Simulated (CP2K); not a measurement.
# UPBE/DZVP-MOLOPT-SR-GTH (core potential) run of CaCl (calcium monochloride)

What is the energy change on altering one bond length of CaCl (calcium monochloride) at UPBE/DZVP-MOLOPT-SR-GTH (core potential)? 

Program for the calculation: CP2K 2026.2.

2 further runs of the same task are left out: 2 that didn't finish.

## (1) The system as given

CaCl has 2 atoms, charge 0, and is taken as a doublet. As SMILES, `[Cl][Ca]`. The shape is that of a PBE0-D4/def2-TZVP optimisation.

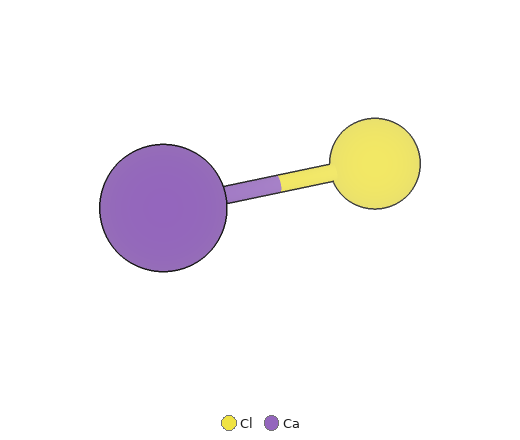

Viewed from a chosen angle; chlorine yellow, calcium purple.

## (2) The energy at UPBE/DZVP-MOLOPT-SR-GTH (core potential)

calc.inp reads:

```
&FORCE_EVAL
 METHOD QUICKSTEP
 &DFT
  BASIS_SET_FILE_NAME BASIS_MOLOPT
  POTENTIAL_FILE_NAME GTH_POTENTIALS
  CHARGE 0
  MULTIPLICITY 2
  UKS T
  &QS
   METHOD GPW
   EPS_DEFAULT 1.0E-10
  &END QS
  ! real-space grids
  &MGRID
   CUTOFF 400
   REL_CUTOFF 50
   NGRIDS 4
  &END MGRID
  ! isolated system
  &POISSON
   PERIODIC NONE
   POISSON_SOLVER MULTIPOLE
  &END POISSON
  &SCF
   SCF_GUESS ATOMIC
   EPS_SCF 1.0E-06
   MAX_SCF 40
   &OT ON
    MINIMIZER DIIS
    PRECONDITIONER FULL_ALL
   &END OT
   &OUTER_SCF
    EPS_SCF 1.0E-06
    MAX_SCF 8
   &END OUTER_SCF
  &END SCF
  ! functional
  &XC
   &XC_FUNCTIONAL PBE
   &END XC_FUNCTIONAL
  &END XC
  ! extra output
  &PRINT
   &MOMENTS
    PERIODIC F
    REFERENCE COM
    MAX_MOMENT 1
   &END MOMENTS
   &MO_CUBES
    NLUMO 3
    NHOMO -1
    WRITE_CUBE F
   &END MO_CUBES
   &HIRSHFELD OFF
   &END HIRSHFELD
  &END PRINT
 &END DFT
 &SUBSYS
  &CELL
   ABC [angstrom] 9.4 9.4 11.8
   PERIODIC NONE
  &END CELL
  &COORD
   Cl     4.700000     4.700000     4.685050
   Ca     4.700000     4.700000     7.114950
  &END COORD
  &KIND Cl
   BASIS_SET DZVP-MOLOPT-SR-GTH-q7
   POTENTIAL GTH-PBE-q7
  &END KIND
  &KIND Ca
   BASIS_SET DZVP-MOLOPT-SR-GTH-q10
   POTENTIAL GTH-PBE-q10
  &END KIND
 &END SUBSYS
&END FORCE_EVAL

&GLOBAL
 PROJECT_NAME calc
 RUN_TYPE ENERGY
 PRINT_LEVEL MEDIUM
&END GLOBAL
```

Command:

```
$ OMP_NUM_THREADS=1 cp2k.psmp calc.inp > calc.out
```

What it wrote:

```text
CP2K| version string:                                       CP2K version 2026.2
[...]
 GLOBAL| Method name                                                        CP2K
[...]
 GLOBAL| Run type                                                         ENERGY
[...]
 DFT| Spin unrestricted (spin-polarized) Kohn-Sham calculation               UKS
 DFT| Multiplicity                                                             2
[...]
 DFT| Charge                                                                   0
[...]
 FUNCTIONAL| PBE:
 QS| Method:                                                                 GPW
[...]
 QS| Density cutoff [a.u.]:                                                200.0
[...]
 QS| Relative density cutoff [a.u.]:                                        25.0
[...]
                             - Atoms:                                          2
[...]
                             - Spherical basis functions:                     27
[...]
 Number of electrons:                                                          9
[...]
     1 OT DIIS     0.15E+00    1.7     0.16853114       -50.6925753672 -5.07E+01
[...]
    27 OT DIIS     0.15E+00    1.8     0.00000099       -51.7244312270 -1.31E-10
  *** SCF run converged in    27 steps ***
[...]
  Overlap energy of the core charge distribution:               0.00000000000001
  Self energy of the core charge distribution:               -106.04576568810391
  Core Hamiltonian energy:                                     24.66111227232354
  Hartree energy:                                              37.66494475952366
  Exchange-correlation energy:                                 -8.00472257074352
  Total energy:                                               -51.72443122700023
[...]
                     Mulliken Population Analysis
 #  Atom  Element  Kind  Atomic population (alpha,beta) Net charge  Spin moment
       1     Cl       1         3.716725     3.717756    -0.434480    -0.001031
       2     Ca       2         5.283275     4.282244     0.434480     1.001031
 # Total charge and spin        9.000000     8.000000     0.000000     1.000000
[...]
  Dipole moment [Debye]
    X=  0.4565990E-06 Y= -0.4744297E-05 Z=  0.4280347E+01  Total=      4.2803469
[...]
 HOMO - LUMO gap [eV] :    3.897841
 ENERGY| Total FORCE_EVAL ( QS ) energy [hartree]            -51.724431227000231
[...]
```

It took 51 s on 1 thread of Arm Neoverse V2, shared host; peak memory 1.1 GiB.

## (3) The distorted shape

mol.inp reads:

```
&GLOBAL
 PROJECT_NAME mol
 RUN_TYPE ENERGY
 PRINT_LEVEL MEDIUM
&END GLOBAL

&FORCE_EVAL
 METHOD QS
 &DFT
  BASIS_SET_FILE_NAME BASIS_MOLOPT
  POTENTIAL_FILE_NAME GTH_POTENTIALS
  MULTIPLICITY 2
  UKS T
  &QS
   METHOD GPW
   EPS_DEFAULT 1.0E-10
  &END QS
  &MGRID
   CUTOFF 400
   REL_CUTOFF 50
   NGRIDS 4
  &END MGRID
  &POISSON
   PERIODIC NONE
   POISSON_SOLVER MULTIPOLE
  &END POISSON
  ! SCF settings
  &SCF
   SCF_GUESS ATOMIC
   EPS_SCF 1.0E-06
   MAX_SCF 30
   &OT
    MINIMIZER DIIS
    PRECONDITIONER FULL_ALL
   &END OT
   &OUTER_SCF
    EPS_SCF 1.0E-06
    MAX_SCF 8
   &END OUTER_SCF
  &END SCF
  &XC
   &XC_FUNCTIONAL PBE
   &END XC_FUNCTIONAL
  &END XC
  &PRINT
   &MOMENTS
    PERIODIC F
    REFERENCE COM
    MAX_MOMENT 1
   &END MOMENTS
   &MO_CUBES
    NLUMO 3
    NHOMO -1
    WRITE_CUBE F
   &END MO_CUBES
   &HIRSHFELD OFF
   &END HIRSHFELD
  &END PRINT
 &END DFT
 &SUBSYS
  ! box in angstrom
  &CELL
   ABC 9.4 9.4 13
   PERIODIC NONE
  &END CELL
  &COORD
   SCALED T
   Cl   0.50000000   0.50000000   0.35981538
   Ca   0.50000000   0.50000000   0.64018462
  &END COORD
  &KIND Cl
   BASIS_SET DZVP-MOLOPT-SR-GTH-q7
   POTENTIAL GTH-PBE-q7
  &END KIND
  &KIND Ca
   BASIS_SET DZVP-MOLOPT-SR-GTH-q10
   POTENTIAL GTH-PBE-q10
  &END KIND
 &END SUBSYS
&END FORCE_EVAL
```

Command:

```
$ OMP_NUM_THREADS=1 cp2k.psmp -i mol.inp > mol.out 2>&1
```

What it wrote:

```text
CP2K| version string:                                       CP2K version 2026.2
[...]
 GLOBAL| Method name                                                        CP2K
[...]
 GLOBAL| Run type                                                         ENERGY
[...]
 DFT| Spin unrestricted (spin-polarized) Kohn-Sham calculation               UKS
 DFT| Multiplicity                                                             2
[...]
 DFT| Charge                                                                   0
[...]
 FUNCTIONAL| PBE:
 QS| Method:                                                                 GPW
[...]
 QS| Density cutoff [a.u.]:                                                200.0
[...]
 QS| Relative density cutoff [a.u.]:                                        25.0
[...]
                             - Atoms:                                          2
[...]
                             - Spherical basis functions:                     27
[...]
 Number of electrons:                                                          9
[...]
     1 OT DIIS     0.15E+00    2.0     0.18017628       -50.6529177595 -5.07E+01
[...]
    12 OT DIIS     0.15E+00    2.2     0.00000041       -51.6540254438 -2.72E-10
  *** SCF run converged in    12 steps ***
[...]
  Overlap energy of the core charge distribution:               0.00000000000000
  Self energy of the core charge distribution:               -106.04576568810391
  Core Hamiltonian energy:                                     24.37720037749900
  Hartree energy:                                              37.92670268987846
  Exchange-correlation energy:                                 -7.91216282304165
  Total energy:                                               -51.65402544376811
[...]
                     Mulliken Population Analysis
 #  Atom  Element  Kind  Atomic population (alpha,beta) Net charge  Spin moment
       1     Cl       1         3.834329     3.722736    -0.557065     0.111593
       2     Ca       2         5.165671     4.277264     0.557065     0.888407
 # Total charge and spin        9.000000     8.000000     0.000000     1.000000
[...]
  Dipole moment [Debye]
    X=  0.5672556E-05 Y= -0.1104468E-05 Z=  0.9495752E+01  Total=      9.4957518
[...]
 HOMO - LUMO gap [eV] :    0.698881
 ENERGY| Total FORCE_EVAL ( QS ) energy [hartree]            -51.654025443768113
[...]
```

Wall time 96 s (1 thread of Arm Neoverse V2, shared host); peak memory 1.2 GiB.

## (4) What came out

At UPBE/DZVP-MOLOPT-SR-GTH (core potential):

```
                                                           quantity         value
                                          first shape: total energy  -51.72443 Eh
                                         first shape: dipole moment        4.28 D
                    first shape: HOMO energy (highest over α and β)      -3.54 eV
                     first shape: LUMO energy (lowest over α and β)      -2.54 eV
                                                  first shape: ⟨S²⟩         0.750
                                      distorted shape: total energy  -51.65403 Eh
                                     distorted shape: dipole moment        9.50 D
                distorted shape: HOMO energy (highest over α and β)      -4.53 eV
                 distorted shape: LUMO energy (lowest over α and β)      -3.83 eV
                                              distorted shape: ⟨S²⟩         0.751
energy change with the Cl1–Ca2 bond stretched from 2.430 to 3.645 Å      1.916 eV
```

With the Cl1–Ca2 bond stretched from 2.430 to 3.645 Å the energy rises by 1.92 eV (44 kcal/mol). The first shape isn't relaxed at this level, so the change isn't measured from a minimum.
